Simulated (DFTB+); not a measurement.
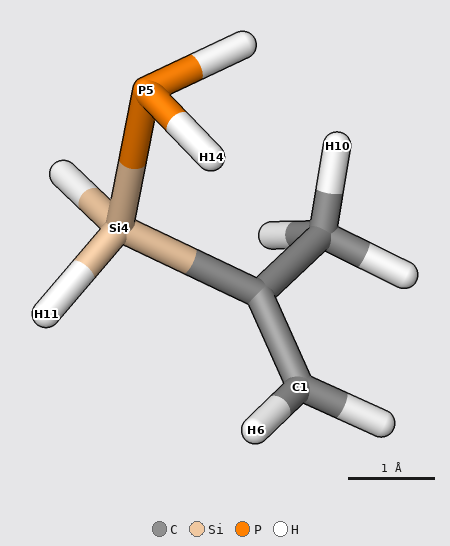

**Figure 1.** The structure as given in the input (stick view, seen at a tilt; atoms are numbered from 1 in the order of the input).

Geometry relaxation, with input and output: C3H9PSi

System: C3H9PSi, SMILES C=C(C)[SiH2]P.
Method: GFN1-xTB, R-SCC, dispersion built in (DFTB+ 25.1).

The geometry comes from this level: GFN2-xTB.

The program's output
```
|  DFTB+ development version (commit: a23bfb2)

Reading input file 'dftb_in.hsd'
Parser version: 14

--------------------------------------------------------------------------------

Processed input in HSD format written to 'dftb_pin.hsd'

Starting initialization...
--------------------------------------------------------------------------------
OpenMP threads:              1
Chosen random seed:          199275915
Current stacksize:           unlimited
Mode:                        Geometry optimisation relaxation
Self consistent charges:     Yes
SCC-tolerance:                 0.100000E-07
Max. scc iterations:                    100
Shell resolved Hubbard:      Yes
Spin polarisation:           No
Nr. of up electrons:            15.000000
Nr. of down electrons:          15.000000
Periodic boundaries:         No
Electronic solver:           Relatively robust
Mixer:                       Broyden mixer
Mixing parameter:                  0.200000
Nr. of chrg. vec. in memory:            100
Max. SCC-cycles:                        100
Max. nr. of geometry steps:             200
tblite library version:      0.3.0
-> parametrization:          GFN1-xTB
-> repulsion:                Yes
-> dispersion:               Yes
-> halogen bonding:          Yes
-> electrostatics:           Yes
   -> isotropic:             Yes
   -> anisotropic:           No
   -> third-order:           Yes
Electronic temperature:              0.950045E-03 H      0.258520E-01 eV
Initial charges:             Set automatically (system chrg:   0.000E+00)
Included shells:             C:  s, p
                            Si:  s, p, d
                             P:  s, p, d
                             H:  s, s2
Extra options:
                             Mulliken analysis
                             Force calculation
Force type                   original

--------------------------------------------------------------------------------

***  Geometry step: 0

 iSCC Total electronic   Diff electronic      SCC error
    1   -0.15856962E+02    0.00000000E+00    0.10736044E+01
    2   -0.15860133E+02   -0.15856962E+02    0.85812090E+00
    3   -0.15858295E+02   -0.31716185E-02    0.99381894E-01
    4   -0.15861208E+02    0.18383029E-02    0.40694765E-01
    5   -0.15861791E+02   -0.29132899E-02    0.15708649E-01
    6   -0.15861848E+02   -0.58241488E-03    0.41635797E-02
    7   -0.15861855E+02   -0.56696840E-04    0.21317178E-02
    8   -0.15861856E+02   -0.79356082E-05    0.12656776E-02
    9   -0.15861856E+02   -0.50757272E-06    0.58622894E-03
   10   -0.15861856E+02    0.17756019E-08    0.75729356E-04
   11   -0.15861856E+02   -0.57389109E-07    0.30482955E-04
   12   -0.15861856E+02   -0.66032690E-09    0.78591657E-05
   13   -0.15861856E+02   -0.14138202E-09    0.10167723E-05
   14   -0.15861856E+02   -0.60520478E-11    0.51121136E-06
   15   -0.15861856E+02   -0.78159701E-13    0.25053113E-06
   16   -0.15861856E+02   -0.51514348E-13    0.44429157E-07
   17   -0.15861856E+02   -0.53290705E-14    0.15047356E-07
   18   -0.15861856E+02   -0.35527137E-14    0.31691247E-08

Total Energy:                      -15.6603985767 H         -426.1411 eV
Extrapolated to 0K:                -15.6603985767 H         -426.1411 eV
Total Mermin free energy:          -15.6603985767 H         -426.1411 eV
Force related energy:              -15.6603985767 H         -426.1411 eV

total energy  -1.5660399E+01 H       energy change -1.5660399E+01 H
gradient norm  3.3569745E-02 H/a0    max. gradient  1.8756224E-02 H/a0
step length    0.0000000E+00 a0      max. step      0.0000000E+00 a0

--------------------------------------------------------------------------------

***  Geometry step: 1

 iSCC Total electronic   Diff electronic      SCC error
    1   -0.15858790E+02    0.00000000E+00    0.11370507E-01
    2   -0.15858806E+02    0.30665042E-02    0.40121049E-02
    3   -0.15858807E+02   -0.16736975E-04    0.24618156E-02
    4   -0.15858807E+02   -0.51337404E-06    0.40225959E-03
    5   -0.15858807E+02   -0.44528225E-07    0.11643800E-03
    6   -0.15858807E+02   -0.34700054E-07    0.22444835E-04
    7   -0.15858807E+02   -0.17992541E-08    0.10134860E-04
    8   -0.15858807E+02   -0.11097612E-09    0.40523411E-05
    9   -0.15858807E+02   -0.20685675E-10    0.91790821E-06
   10   -0.15858807E+02   -0.17408297E-11    0.43628426E-06
   11   -0.15858807E+02   -0.15631940E-12    0.39615656E-07
   12   -0.15858807E+02   -0.17763568E-14    0.15017762E-07
   13   -0.15858807E+02   -0.17763568E-14    0.34473108E-08

Total Energy:                      -15.6612219117 H         -426.1635 eV
Extrapolated to 0K:                -15.6612219117 H         -426.1635 eV
Total Mermin free energy:          -15.6612219117 H         -426.1635 eV
Force related energy:              -15.6612219117 H         -426.1635 eV

total energy  -1.5661222E+01 H       energy change -8.2333503E-04 H
gradient norm  2.0775171E-02 H/a0    max. gradient  1.2408663E-02 H/a0
step length    3.3569745E-02 a0      max. step      1.8756224E-02 a0

--------------------------------------------------------------------------------

***  Geometry step: 2

 iSCC Total electronic   Diff electronic      SCC error
    1   -0.15855811E+02    0.00000000E+00    0.19041751E-01
    2   -0.15855861E+02    0.29963298E-02    0.64072646E-02
    3   -0.15855862E+02   -0.50255302E-04    0.36952474E-02
    4   -0.15855863E+02   -0.16792112E-05    0.73657162E-03
    5   -0.15855863E+02   -0.14509387E-06    0.20163386E-03
    6   -0.15855863E+02   -0.96957077E-07    0.69241925E-04
    7   -0.15855863E+02   -0.10609920E-07    0.27729795E-04
    8   -0.15855863E+02   -0.72339290E-09    0.82412795E-05
    9   -0.15855863E+02   -0.10297896E-09    0.17879742E-05
   10   -0.15855863E+02   -0.18093971E-10    0.73871273E-06
   11   -0.15855863E+02   -0.30553338E-12    0.69089615E-07
   12   -0.15855863E+02   -0.23092639E-13    0.44449013E-07
   13   -0.15855863E+02   -0.53290705E-14    0.21846659E-07
   14   -0.15855863E+02    0.53290705E-14    0.99303477E-09

Total Energy:                      -15.6618824722 H         -426.1815 eV
Extrapolated to 0K:                -15.6618824722 H         -426.1815 eV
Total Mermin free energy:          -15.6618824722 H         -426.1815 eV
Force related energy:              -15.6618824722 H         -426.1815 eV

total energy  -1.5661882E+01 H       energy change -6.6056049E-04 H
gradient norm  1.2078658E-02 H/a0    max. gradient  4.8447316E-03 H/a0
step length    5.4805602E-02 a0      max. step      3.2298663E-02 a0

Geometry converged

--------------------------------------------------------------------------------
--------------------------------------------------------------------------------
SCC                                    +       0.05 ( 63.7%)       0.07 ( 71.0%)
Post-SCC processing                    +       0.02 ( 22.5%)       0.02 ( 18.3%)
--------------------------------------------------------------------------------
Missing                                +       0.01 ( 13.8%)       0.01 ( 10.8%)
Total                                  =       0.08 (100.0%)       0.09 (100.0%)
--------------------------------------------------------------------------------
```

Trajectory as extended XYZ (Å, eV, eV/Å), 3 frames, from step=0 to step=2
```
14
Properties=species:S:1:pos:R:3 step=0 energy=-426.14115
C    -1.2571   -1.1198    0.7064
C    -0.1009   -0.6384    0.2691
C     1.1323   -0.6696    1.1209
Si    0.0616    0.1777   -1.4359
P    -0.2066    2.4065   -1.3240
H    -2.1477   -1.1015    0.1003
H    -1.3645   -1.5555    1.6890
H     0.9237   -1.0847    2.1051
H     1.9009   -1.2744    0.6413
H     1.5357    0.3355    1.2434
H    -0.9661   -0.3357   -2.3456
H     1.4070   -0.0586   -1.9724
H     0.4975    2.5697   -0.1439
H    -1.4158    2.3486   -0.6536
14
Properties=species:S:1:pos:R:3 step=1 energy=-426.16356
C    -1.2604   -1.1222    0.7101
C    -0.0974   -0.6364    0.2591
C     1.1345   -0.6704    1.1244
Si    0.0604    0.1861   -1.4365
P    -0.2051    2.4030   -1.3279
H    -2.1498   -1.1020    0.0994
H    -1.3658   -1.5562    1.6909
H     0.9240   -1.0851    2.1066
H     1.9018   -1.2751    0.6411
H     1.5363    0.3364    1.2437
H    -0.9638   -0.3367   -2.3446
H     1.4046   -0.0602   -1.9721
H     0.4995    2.5703   -0.1418
H    -1.4187    2.3486   -0.6526
14
Properties=species:S:1:pos:R:3 step=2 energy=-426.18153
C    -1.2586   -1.1226    0.7111
C    -0.0980   -0.6374    0.2454
C     1.1381   -0.6714    1.1284
Si    0.0582    0.2032   -1.4390
P    -0.2030    2.3977   -1.3340
H    -2.1543   -1.1034    0.0980
H    -1.3685   -1.5582    1.6965
H     0.9243   -1.0864    2.1106
H     1.9042   -1.2765    0.6415
H     1.5377    0.3380    1.2449
H    -0.9583   -0.3391   -2.3421
H     1.3988   -0.0640   -1.9713
H     0.5034    2.5716   -0.1386
H    -1.4239    2.3485   -0.6513
```

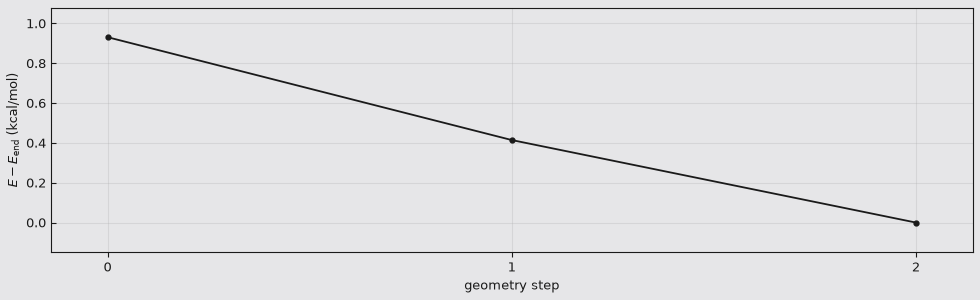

**Figure 2.** Progress of the relaxation, step by step (steps are counted from 0).

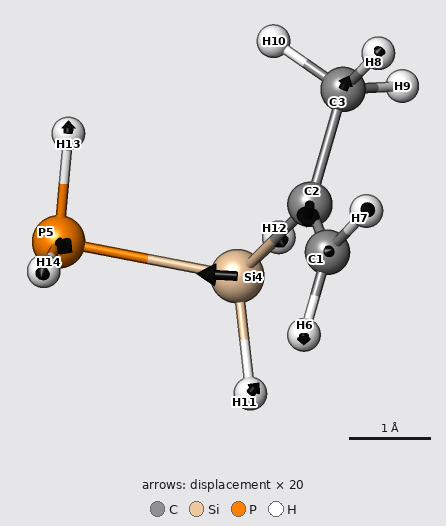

**Figure 3.** The starting structure with the displacements as black arrows, magnified 20 times (ball-and-stick view, seen at a tilt). The two geometries are laid on each other by the best rigid fit. Si4 moves most after the best rigid fit: 0.026 Å. By element the largest moves are Si 0.026 Å, C 0.024 Å, P 0.014 Å, H 0.010 Å. Among the contacts that change: Si4–P5 2.248 → 2.212 Å, C2–C3 1.499 → 1.519 Å, P5–H13 1.384 → 1.399 Å, C1–C2 1.327 → 1.341 Å. After 2 geometry steps the energy has fallen by 0.93 kcal/mol. (Atoms are counted from 1 in the order of the input.)

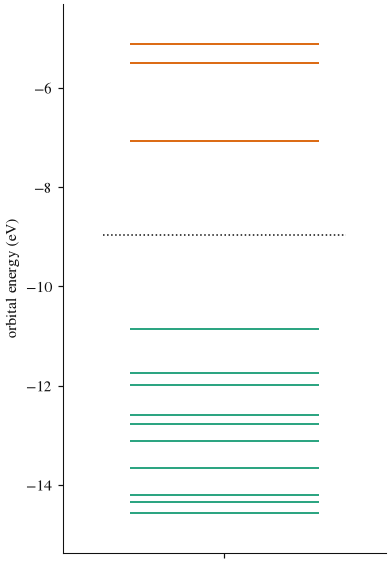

**Figure 4.** Orbital energies near the frontier; the dotted line parts filled from empty levels, and levels within 0.02 eV of each other stand side by side. Highest filled −10.86 eV, lowest empty −7.07 eV, 3.79 eV apart.

The run was set up as follows.

The input (dftb_in.hsd)
```
Geometry = xyzFormat {
  <<< "input.xyz"
}

Driver = GeometryOptimisation {
  Optimiser = Rational {}
  MaxSteps = 200
  Convergence {
    GradElem = 0.01
  }
  AppendGeometries = Yes
}

Hamiltonian = xTB {
  Method = "GFN1-xTB"
  SCCTolerance = 1e-08
}

Analysis {
  PrintForces = Yes
}

Options {
  WriteResultsTag = Yes
}

InputVersion = 25.1
```

File input.xyz
```
14

C     -1.257090    -1.119770     0.706420
C     -0.100880    -0.638380     0.269060
C      1.132320    -0.669590     1.120950
Si     0.061580     0.177740    -1.435900
P     -0.206550     2.406530    -1.324010
H     -2.147730    -1.101500     0.100350
H     -1.364500    -1.555530     1.688970
H      0.923710    -1.084690     2.105130
H      1.900880    -1.274420     0.641260
H      1.535720     0.335520     1.243360
H     -0.966120    -0.335660    -2.345620
H      1.406960    -0.058560    -1.972430
H      0.497470     2.569700    -0.143900
H     -1.415760     2.348610    -0.653630
```

Run as:
```bash
dftb+ > output.log
```

Results in brief

- outcome: converged
- Mermin free energy: −15.661882 hartree
- basis functions: 48
- largest force: 0.278 eV/Å
- HOMO: −10.86 eV
- LUMO: −7.07 eV
- dipole moment: 1.47 D
- hardware: 1 thread of AMD EPYC (Zen 3), 24 GiB of memory available, shared host
- peak memory: 0.071 GiB

Notes

Settings noted for this run: gtol. These settings are looser than, or depart from, a standard set-up, so the numbers are not reference values for this system.

Time and hardware: the DFTB+ run behind this (14 atoms in its input) took 0.14 s on one thread of AMD EPYC 7B13 (Zen 3). The machine was shared, so the time is rough.
